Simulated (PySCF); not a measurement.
**C₅H₈O₂SSi (SMILES O=CO/C=C1/C[SiH2]CS1): density, localisation and related maps**

The calculation's input:

```
{"job": {"kind": "nmr", "xc": "PBE0", "basis": "pcSseg-1"}, "charge": 0, "multiplicity": 1}
O      4.240390    -0.287974     0.255645
C      3.655598     0.757453     0.251806
O      2.352423     0.941747     0.125112
C      1.541837    -0.172741    -0.013298
C      0.229022    -0.045460    -0.206458
C     -0.687691    -1.214171    -0.366944
Si    -2.402574    -0.680969     0.266260
C     -2.260426     1.110977    -0.367475
S     -0.490634     1.561849    -0.284302
H      4.138078     1.743391     0.354617
H      2.050102    -1.125309     0.040046
H     -0.264626    -2.083871     0.131088
H     -0.758183    -1.459494    -1.430321
H     -2.479173    -0.707557     1.725907
H     -3.493734    -1.394182    -0.392945
H     -2.586100     1.225134    -1.400244
H     -2.791307     1.843208     0.234388
```

Run with:

```sh
OMP_NUM_THREADS=1 python probes_run.py task.json out
```

Geometry: GFN2-xTB.

Computed with PySCF, PBE0/pcSseg-1, SCF density, gas phase, non-relativistic.

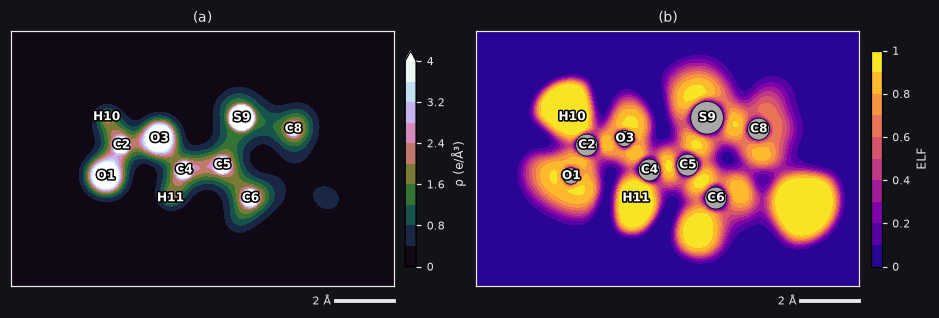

Figure 1. (a) electron density; (b) ELF on the plane of atoms C6, C5 and S9. Grey discs cover the atomic cores in the ELF map.

### Describe what can be read from this map.

- The plane passes through O, C, S and H nuclei.
- C–O (1.20 Å): ρ is about 3.4 e/Å³ halfway; the ELF peaks at about 0.85 between the atoms (a multiple bond).
- C–C (1.33 Å): ρ at the midpoint is about 2.3 e/Å³; the ELF peaks at about 0.95 between the atoms; a multiple bond.
- C–S (1.76 Å): the density is about 1.3 e/Å³ at the midpoint; the ELF peaks at about 0.90 between the atoms: a shared electron pair.
- C–H (1.08 Å): the density is about 2.1 e/Å³ at the midpoint; the ELF climbs to about 1 towards the hydrogen, as it does in any bond to H (a covalent bond by its length).
- C–O (1.32 Å): ρ is about 2.5 e/Å³ halfway; the ELF peaks at about 0.90 between the atoms (a shared but strongly polarised pair).
- The ELF also peaks beside O1, O3 and S9, away from the bonds: lone-pair regions.

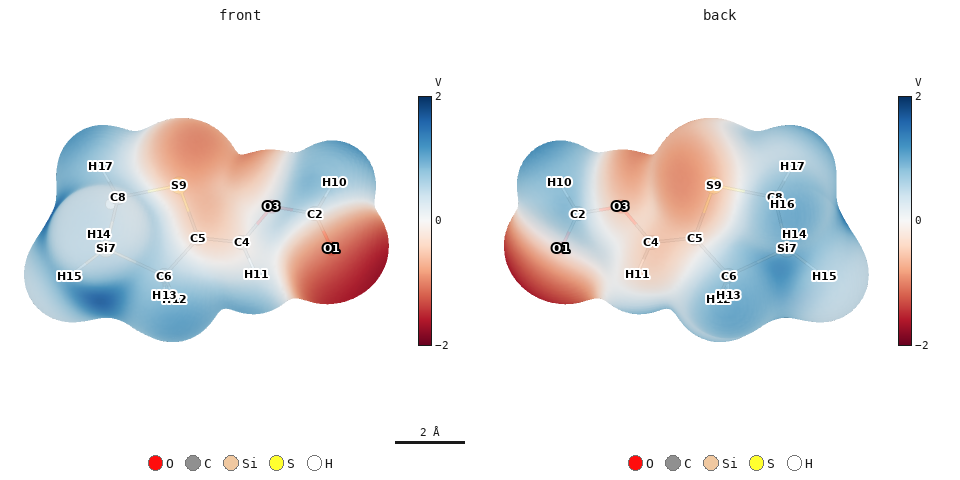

Figure 2. The molecular electrostatic potential painted on the density surface at 0.002 e/bohr³, seen from the front and from behind; the colour scale runs from red (negative) to blue (positive).

### Where is the surface potential most negative and most positive?

The most negative region (about −1.7 V) lies over O1, the most positive (about +1.5 V) over Si7. O1 is a likely acceptor of a hydrogen bond.

The PBE0/pcSseg-1 NMR shielding run behind this (17 atoms in its input) needed 85 s of wall time on one thread of Arm Neoverse N1, with a peak memory of 0.93 GiB. The host was shared with other jobs, which can slow a run.
